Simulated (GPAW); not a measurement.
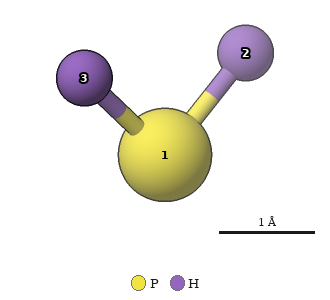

**Figure 1.** The input geometry (ball-and-stick view, seen at an oblique angle; atoms are numbered from 1 in the order of the input).

# Atomisation calculation of PH₂

System: PH₂, multiplicity 2, SMILES [PH2].
Method: vdW-DF-cx/plane waves, UKS, scalar-relativistic datasets (GPAW 26.7.0).

The geometry comes from this level: GFN2-xTB.

## Input (atomise.py)
```python
from ase import Atoms
from ase.io import read
from gpaw import GPAW, PW

# Atomic positions
atoms = read('H2P.xyz')
atoms.set_cell([12.0, 12.0, 12.0])
atoms.center()
atoms.set_initial_magnetic_moments([1.0, 0.0, 0.0])

# Calculator
calc = GPAW(mode={'name': 'pw', 'ecut': 450},
            xc={'name': 'vdW-DF-cx', 'backend': 'libvdwxc'},
            occupations={'name': 'fermi-dirac', 'width': 0.0, 'fixmagmom': True},
            maxiter=150,
            symmetry='off',
            txt='-')
atoms.calc = calc

e = atoms.get_potential_energy()
e_mol = {'vdW-DF-cx': e}

# Atoms
e_atom = {}
for symbol in sorted(set(atoms.symbols)):
    atom = Atoms(symbol, cell=atoms.cell, pbc=atoms.pbc)
    atom.center()
    atom.calc = GPAW(mode={'name': 'pw', 'ecut': 450},
                     symmetry='off',
                     xc={'name': 'vdW-DF-cx', 'backend': 'libvdwxc'},
                     hund=True,
                     maxiter=150,
                     txt=f'{symbol}_atom.txt')
    e = atom.get_potential_energy()
    e_atom[symbol] = {'vdW-DF-cx': e}

atomisation = {xc: sum(e_atom[x][xc] for x in atoms.symbols) - e_mol[xc] for xc in e_mol}
for xc, de in atomisation.items():
    print(f'{xc:32} {de:9.3f} eV')
```

## File H2P.xyz
```
3

P      0.514470    -0.302750     0.252680
H      0.111510     1.027360     0.172420
H     -0.625980    -0.724620    -0.425100
```

Launched with:
```bash
python3 atomise.py
```

## Output
```
__  _  _
 | _ |_)|_||  |
 |__||  | ||/\| - 26.7.0

units:  Angstrom and eV
cores:  1
OpenMP: False

Versions:
  Python: 3.12.14
  ASE:    3.29.0
  Numpy:  2.5.5
  Scipy:  1.18.1
  Libxc:  7.0.0

        _gpaw.cpython-312-aarch64-linux-gnu.so

Input parameters:
  mode=PW(ecut=450),
  maxiter=150,
  occupations=Occupations(name='fermi-dirac', width=0.0, fixmagmom=True),
  symmetry=Symmetry(point_group=False, time_reversal=False),
  xc=XC(name='vdW-DF-cx', backend='libvdwxc')

Diagonalizing LCAO Hamiltonian
Converting LCAO to pw mode
        .----------------------------.
       /|                            |
      / |                            |
     /  |                            |
    /   |                            |
   /    |                            |
  /     |                            |
 *      |                            |
 |      |                            |
 |      |                            |
 |      |           H                |
 |      |           P                |
 |      |        H                   |
 |      |                            |
 |      |                            |
 |      .----------------------------.
 |     /                            /
 |    /                            /
 |   /                            /
 |  /                            /
 | /                            /
 |/                            /
 *----------------------------*

Atoms  # Å, Bohr magnetons
|   | symbol |        x |        y |        z |    initial magnetic moments |
|---|--------|----------|----------|----------|-----------------------------|
| 0 |      P | 6.570225 | 5.545880 | 6.338890 | ( 0.0000,  0.0000,  1.0000) |
| 1 |      H | 6.167265 | 6.875990 | 6.258630 | ( 0.0000,  0.0000,  0.0000) |
| 2 |      H | 5.429775 | 5.124010 | 5.661110 | ( 0.0000,  0.0000,  0.0000) |

Unit cell  # Å
| periodic |         x |         y |         z |   lengths |    angles |
|----------|-----------|-----------|-----------|-----------|-----------|
|       no | 12.000000 |  0.000000 |  0.000000 | 12.000000 | 90.000000 |
|       no |  0.000000 | 12.000000 |  0.000000 | 12.000000 | 90.000000 |
|       no |  0.000000 |  0.000000 | 12.000000 | 12.000000 | 90.000000 |

Number of symmetries: 1
Symmetry operations  # r_c * U_cc + t_c -> r_c
|   | kind |            matrix            |
|---|------|------------------------------|
| 0 |  E   |  1, 0, 0,  0, 1, 0,  0, 0, 1 |

BZ-sampling:
  Number of BZ points: 1
  Number of IBZ points: 1

  Monkhorst-Pack size: [1, 1, 1]
  Monkhorst-Pack shift: [0, 0, 0]

K-points  # in reciprocal-cell coordinates
|   |                                coordinates |     weight |
|---|--------------------------------------------|------------|
| 0 | (  0.00000000,   0.00000000,   0.00000000) | 1.00000000 |

Plane wave coefficients: 18765
Cutoff: 450.00000000000006 eV

Spin-components: 2 (collinear spins)
Bands:           6
Projectors:      11
Spin-degeneracy: 1
Datatype:        float64

  Storage: CPU
  Wave functions: 3_602_880 bytes (3_602_880 per core)
  Projectors: 6_004_800 bytes (6_004_800 per core)

Parallelization:
  kpt:    1
  domain: 1
  band:   1

Density:
  Valence electrons: 7.0
  Components: 2
  Grid points: [60 60 60]
  Charge: 0.0  # |e|

Potential:
  Grid points: [60 60 60]

species:
  P:
    name:    Phosphorus
    Z:       15.0
    valence: 5
    core:    10
    charge:  0.0  # [|e|]
    file:    P.PBE.gz
    compensation charges:
      type: gauss
      rc: 0.30  # [Å]
      lmax: 2
    cutoffs:
      filter: 1.69  # [Å]
      core: 1.81  # [Å]
    projectors
    | kind |    occ | energy [eV] | rcut [Å] |
    |------|--------|-------------|----------|
    |   3s |  2.000 |     -13.968 |    0.953 |
    |   3p |  3.000 |      -5.506 |    0.953 |
    |    s |        |      13.244 |    0.953 |
    |    p |        |      21.705 |    0.953 |
    |    d |        |       0.000 |    0.953 |

    Using partial waves for P as LCAO basis

  H:
    name:    Hydrogen
    Z:       1.0
    valence: 1
    core:    0
    charge:  0.0  # [|e|]
    file:    H.PBE.gz
    compensation charges:
      type: gauss
      rc: 0.15  # [Å]
      lmax: 2
    cutoffs:
      filter: 0.85  # [Å]
      core: 0.53  # [Å]
    projectors
    | kind |    occ | energy [eV] | rcut [Å] |
    |------|--------|-------------|----------|
    |   1s |  1.000 |      -6.494 |    0.476 |
    |    s |        |      20.717 |    0.476 |
    |    p |        |       0.000 |    0.476 |

    Using partial waves for H as LCAO basis

Reference energy: -9327.893983  # eV

eigensolver:
  PPCG
  Converge bands: occupied
  niter=2

density mixing:
  MSR1-Mixer
  Pratt-step length: 0.05
  Maximum mixing coefficient: 0.75
  Old densities: 10
  SVD Regularization: 0.005
  Good broyden scale: 1.0
  Trust region scale: 1.0
  Backstep threshold: 4.0
  History deletion threshold: 6.0
  Fourier metric: weight=20.0, sigma=0.015

occupation numbers:
  Fixed magnetic moment: 1.000
  # Zero width

poisson solver:
  ecut: 3600.0000000000005  # eV

xc functional:
  name: vdW-DF-cx with libvdwxc
  Mode: serial
  Semilocal: GGA_X_LV_RPW86+LDA_C_PW with 2 nearest neighbor stencil
  Local blocksize: 120 x 120 x 120
  PAW datasets: PBE

Initialization done in: 3.064 s

convergence criteria:
- Maximum [total energy] change in last 3 cyles: 0.0005 eV / valence electron
- Maximum integral of absolute [dens]ity change: 0.0001 electrons / valence electron
- Maximum integral of absolute [eigenst]ate change: 4e-08 eV^2 / valence electron
maximum number of iterations: 150

SCF iterations
|iter     |     time |      energy | eigst |  dens |  magmom |
|---------|----------|-------------|-------|-------|---------|
|iter:   1| 00:00:04 |   -3.009945 | +0.54 |       |  +0.9976|
|iter:   2| 00:00:07 |   -2.991132 | -1.12 | -0.51 |  +0.9978|
|iter:   3| 00:00:10 |   -2.664205 | -1.02 | -0.54 |  +0.9994|
|iter:   4| 00:00:12 |   -2.657609 | -1.96 | -1.06 |  +0.9998|
|iter:   5| 00:00:15 |   -2.663292 | -2.73 | -1.43 |  +0.9999|
|iter:   6| 00:00:18 |   -2.664457 | -3.52 | -1.86 |  +1.0000|
|iter:   7| 00:00:21 |   -2.664623c| -4.25 | -2.34 |  +1.0000|
|iter:   8| 00:00:24 |   -2.664640c| -5.26 | -2.97 |  +1.0000|
|iter:   9| 00:00:28 |   -2.664648c| -6.04 | -3.36 |  +1.0000|
|iter:  10| 00:00:31 |   -2.664649c| -6.90 | -3.91 |  +1.0000|
|iter:  11| 00:00:33 |   -2.664648c| -7.51c| -4.48c|  +1.0000|

Converged in 11 steps
SCF loop duration: 29.939 s (2.722 s/step)
Energy contributions relative to reference atoms: (reference = -9327.893983)

Energy contributions:
  Kinetic:          13.998045
  Coulomb:         -15.065569
  Zero:             -0.041500
  External:          0.000000
  Xc:               -1.555624
  Entropy:           0.000000
  Spinorbit:         0.000000
  ----------------------------
  Free energy:      -2.664648
  Extrapolated:     -2.664648

dipole moment: (-0.096741, 0.056913, -0.047507)  # |e|*Ang

Total magnetic moment: (0.000000, 0.000000, 1.000000)

Local magnetic moments
|        x |        y |         z |
|----------|----------|-----------|
| 0.000000 | 0.000000 |  0.350632 |  # P    0
| 0.000000 | 0.000000 | -0.006625 |  # H    1
| 0.000000 | 0.000000 | -0.006627 |  # H    2

Fermi levels: -1.475, -4.943
Eigenvalues  # (at kpt = [0.000, 0.000, 0.000])
| band index |      eig [eV] | occ [0-1] |      eig [eV] | occ [0-1] |
|------------|---------------|-----------|---------------|-----------|
|          0 |       -15.758 |     1.000 |       -15.028 |     1.000 |
|          1 |        -9.462 |     1.000 |        -9.256 |     1.000 |
|          2 |        -7.416 |     1.000 |        -7.029 |     1.000 |
|          3 |        -5.832 |     1.000 |        -4.054 |     0.000 |
|          4 |        -1.433 |     0.000 |        -1.517 |     0.000 |
|          5 |        -0.511 |     0.000 |        -0.544 |     0.000 |

Gap: 0.084 eV
Transition (v -> c):
  (s=1, k=0, n=4, [0.00, 0.00, 0.00]) -> (s=0, k=0, n=4, [0.00, 0.00, 0.00])
No difference between direct/indirect transitions
vacuum-level: 0.142  # V
vdW-DF-cx                            6.826 eV
```

## Results in brief

- outcome: converged
- energy relative to the program's reference atoms: −2.6646 eV
- atomisation energy: 6.826 eV
- dipole moment: 0.59 D
- hardware: 1 thread of Arm Neoverse V2, 24 GiB of memory available, shared host
- wall time: 77 s
- peak memory: 2.4 GiB
